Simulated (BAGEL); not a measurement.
# doublet CH4BFNP+: a first try and a second

Aim: a single-point energy of doublet CH4BFNP+ at ROHF/def2-SVP (density fitting with qzvpp-jkfit).

Program for the calculation: BAGEL 1.2.2.

7 further runs of the same task are left out: 6 that didn't finish, 1 set aside as unsound or not needed.

**1. Starting point**

CH4BFNP+ has 9 atoms, charge +1, and is taken as a doublet. SMILES of the parent species: `N#C[BH2-][PH2+]F`. The coordinates come from a GFN2-xTB relaxation. This is one conformer, not always the lowest. That shape belongs to the parent species and isn't relaxed for this state.

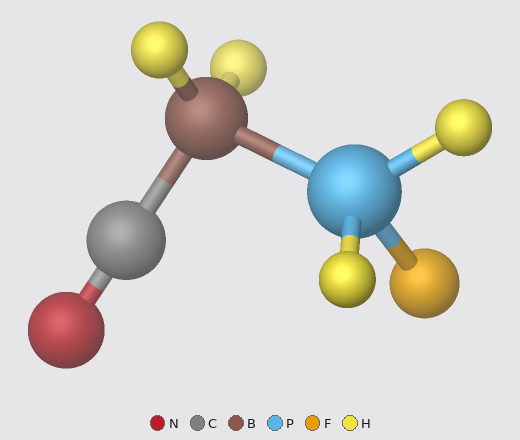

Viewed from a chosen angle; nitrogen red, carbon grey, boron brown, phosphorus blue, fluorine amber, hydrogen yellow.

**2. Try one**

Contents of job.json:

```json
{ "bagel" : [

{
  "title" : "molecule",
  "basis" : "svp",
  "df_basis" : "qzvpp-jkfit",
  "angstrom" : true,
  "geometry" : [
    { "atom" : "N", "xyz" : [      -1.789570,       0.818130,       1.798120 ] },
    { "atom" : "C", "xyz" : [      -0.777270,       0.723240,       1.265760 ] },
    { "atom" : "B", "xyz" : [       0.598570,       0.575230,       0.559860 ] },
    { "atom" : "P", "xyz" : [       0.138340,      -0.680480,      -0.796540 ] },
    { "atom" : "F", "xyz" : [      -0.938010,      -0.052990,      -1.807160 ] },
    { "atom" : "H", "xyz" : [       1.411620,       0.073860,       1.264040 ] },
    { "atom" : "H", "xyz" : [       0.953290,       1.569200,       0.014190 ] },
    { "atom" : "H", "xyz" : [       0.979510,      -1.189670,      -1.782430 ] },
    { "atom" : "H", "xyz" : [      -0.576470,      -1.836520,      -0.515840 ] }
  ]
},

{ "title" : "uhf", "charge" : 1, "nopen" : 1 },

{ "title" : "print", "file" : "orbitals.molden", "orbitals" : true }

]}
```

Started as:

```console
BAGEL_NUM_THREADS=1 BAGEL job.json > job.out
```

Output:

```text
* using 1 threads per process

  ===============================================================
  ===============================================================

  *** Geometry ***

  { "atom" : "N", "xyz" : [     -3.381797,      1.546042,      3.397954 ] },
  { "atom" : "C", "xyz" : [     -1.468827,      1.366726,      2.391940 ] },
  { "atom" : "B", "xyz" : [      1.131133,      1.087027,      1.057982 ] },
  { "atom" : "P", "xyz" : [      0.261425,     -1.285921,     -1.505242 ] },
  { "atom" : "F", "xyz" : [     -1.772582,     -0.100137,     -3.415037 ] },
  { "atom" : "H", "xyz" : [      2.667575,      0.139575,      2.388689 ] },
  { "atom" : "H", "xyz" : [      1.801457,      2.965358,      0.026815 ] },
  { "atom" : "H", "xyz" : [      1.851006,     -2.248150,     -3.368305 ] },
  { "atom" : "H", "xyz" : [     -1.089370,     -3.470520,     -0.974796 ] },

  Number of auxiliary basis functions:      504

  Since a DF basis is specified, we compute 2- and 3-index integrals:
    o Being stored without compression. Storage requirement is 0.036 GB

  Number of basis functions:       94
  Number of electrons      :       46

    * METHOD: MOLECULE                             0.74

  *** Open-shell HF ***

  === Nuclear Repulsion ===
   202.0056712747

      * DIIS with orbital gradients will be used.

  === UHF iteration (svp) ===
      0       -558.47264889          0.03949537           0.33
      1       -558.64277551          0.03281369           0.37
      2       -558.70760648          0.02533553           0.32
      3       -558.81438252          0.00366436           0.35
      4       -558.82252401          0.00262018           0.35
      5       -558.82881689          0.00192987           0.35
      6       -558.83626816          0.00103981           0.33
      7       -558.83782578          0.00067296           0.31
      8       -558.83871076          0.00027662           0.33
      9       -558.83879944          0.00016100           0.35
[... 86 lines of this table left out ...]
     96       -558.83904396          0.00000017           0.28
     97       -558.83904396          0.00000017           0.35
     98       -558.83904397          0.00000013           0.36
     99       -558.83904397          0.00000012           0.32
    * Max iteration reached in SCF.

    * S^2 (UHF) is 0.7589

    * Permanent dipole moment:
           (   -0.832365,     0.722236,    -0.656875) a.u.

    * METHOD: UHF                                 34.06

    * METHOD: PRINT                                0.02

  ===============================================================
```

Run time: 35 s. Hardware: 1 thread of Intel Xeon at 2.50GHz (Skylake/Cascade Lake), shared host.

**3. Reading the log**

The iterations ended before the threshold was met.

In place of `{ "title" : "uhf", "charge" : 1, "nopen" : 1 },`, `BAGEL_NUM_THREADS=1 BAGEL job.json > job.out` the sound input has `{ "title" : "rohf", "charge" : 1, "nopen" : 1 },`, `BAGEL_NUM_THREADS=1 BAGEL input.json > input.out`. The next try takes another reference, ROHF in place of UHF: a different method, not a cure for the first.

**4. The mended input**

Contents of input.json:

```json
{ "bagel" : [

{
  "title" : "molecule",
  "basis" : "svp",
  "df_basis" : "qzvpp-jkfit",
  "angstrom" : true,
  "geometry" : [
    { "atom" : "N", "xyz" : [      -1.789570,       0.818130,       1.798120 ] },
    { "atom" : "C", "xyz" : [      -0.777270,       0.723240,       1.265760 ] },
    { "atom" : "B", "xyz" : [       0.598570,       0.575230,       0.559860 ] },
    { "atom" : "P", "xyz" : [       0.138340,      -0.680480,      -0.796540 ] },
    { "atom" : "F", "xyz" : [      -0.938010,      -0.052990,      -1.807160 ] },
    { "atom" : "H", "xyz" : [       1.411620,       0.073860,       1.264040 ] },
    { "atom" : "H", "xyz" : [       0.953290,       1.569200,       0.014190 ] },
    { "atom" : "H", "xyz" : [       0.979510,      -1.189670,      -1.782430 ] },
    { "atom" : "H", "xyz" : [      -0.576470,      -1.836520,      -0.515840 ] }
  ]
},

{ "title" : "rohf", "charge" : 1, "nopen" : 1 },

{ "title" : "print", "file" : "orbitals.molden", "orbitals" : true }

]}
```

Started as:

```console
BAGEL_NUM_THREADS=1 BAGEL input.json > input.out
```

Output:

```text
* using 1 threads per process

  ===============================================================
  ===============================================================

  *** Geometry ***

  { "atom" : "N", "xyz" : [     -3.381797,      1.546042,      3.397954 ] },
  { "atom" : "C", "xyz" : [     -1.468827,      1.366726,      2.391940 ] },
  { "atom" : "B", "xyz" : [      1.131133,      1.087027,      1.057982 ] },
  { "atom" : "P", "xyz" : [      0.261425,     -1.285921,     -1.505242 ] },
  { "atom" : "F", "xyz" : [     -1.772582,     -0.100137,     -3.415037 ] },
  { "atom" : "H", "xyz" : [      2.667575,      0.139575,      2.388689 ] },
  { "atom" : "H", "xyz" : [      1.801457,      2.965358,      0.026815 ] },
  { "atom" : "H", "xyz" : [      1.851006,     -2.248150,     -3.368305 ] },
  { "atom" : "H", "xyz" : [     -1.089370,     -3.470520,     -0.974796 ] },

  Number of auxiliary basis functions:      504

  Since a DF basis is specified, we compute 2- and 3-index integrals:
    o Being stored without compression. Storage requirement is 0.036 GB

  Number of basis functions:       94
  Number of electrons      :       46

    * METHOD: MOLECULE                             0.73

  *** Open-shell HF ***

  === Nuclear Repulsion ===
   202.0056712747

      * DIIS with orbital gradients will be used.

  === ROHF iteration (svp) ===
      0       -558.47264889          0.03949537           0.32
      1       -558.63244169          0.03351045           0.31
      2       -558.68607611          0.02684730           0.34
      3       -558.80804567          0.00432878           0.33
      4       -558.81576693          0.00297807           0.36
      5       -558.82361477          0.00246605           0.34
      6       -558.83319251          0.00131558           0.37
      7       -558.83554371          0.00079472           0.36
      8       -558.83610457          0.00028491           0.34
      9       -558.83629085          0.00028416           0.39
[... 55 lines of this table left out ...]
     65       -558.83640712          0.00000002           0.35
     66       -558.83640712          0.00000002           0.40
     67       -558.83640712          0.00000001           0.37
     68       -558.83640712          0.00000001           0.40
    * SCF iteration converged.

    * S^2 (ROHF) is 0.7500

    * Permanent dipole moment:
           (   -0.808579,     0.717726,    -0.673019) a.u.

    * METHOD: ROHF                                25.39

    * METHOD: PRINT                                0.02

  ===============================================================
```

Run time: 27 s. Hardware: 1 thread of Intel Xeon at 2.50GHz (Skylake/Cascade Lake), shared host.

**5. What came out**

At ROHF/def2-SVP (density fitting with qzvpp-jkfit):

| quantity | value |
| --- | --- |
| total energy | -558.83641 Eh |
| ⟨S²⟩ | 0.750 |
